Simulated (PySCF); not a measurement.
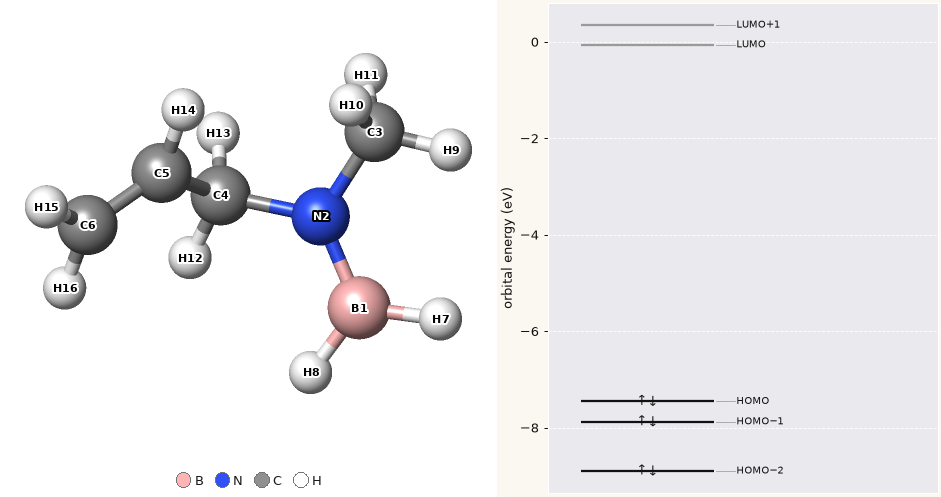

C₄H₁₀BN, SMILES BN(C)CC=C. Kohn-Sham orbital energies near the frontier, PBE0/def2-SVPD with PySCF 2.14.0, at a GFN2-xTB geometry (no frequency check), isolated molecule; empty levels in grey, levels within 0.03 eV side by side.

Q: Where do the frontier orbitals lie?

A: HOMO at −7.45 eV, LUMO at −0.06 eV, 7.40 eV apart.

Q: On which atoms do HOMO and LUMO mostly sit?

A: HOMO: N2 46 %, B1 13 %, C3 9 %. LUMO: C6 24 %, C5 24 %, B1 14 % (Löwdin shares).

Q: List the levels with the atoms that carry most of them (a dash for levels above zero or within 0.03 eV of another, where shares mean little).

A:
```csv
orbital,energy (eV),Löwdin shares
LUMO+1,0.35,–
LUMO,−0.06,"C6 24 %, C5 24 %, B1 14 %"
HOMO,−7.45,"N2 46 %, B1 13 %, C3 9 %"
HOMO−1,−7.88,"C6 34 %, C5 33 %, C4 9 %"
HOMO−2,−8.90,"B1 39 %, H8/H7 21 % each"
```

Caveats: the tight-binding geometry is rougher than a DFT one and adds to the error; one conformer of a flexible molecule; empty levels above zero depend strongly on the basis.

The TDDFT PBE0/def2-SVPD run behind this (16 atoms in its input) took 31 s of wall time on one thread of Arm Neoverse V1, with a peak memory of 0.81 GiB. The host was shared with other jobs.
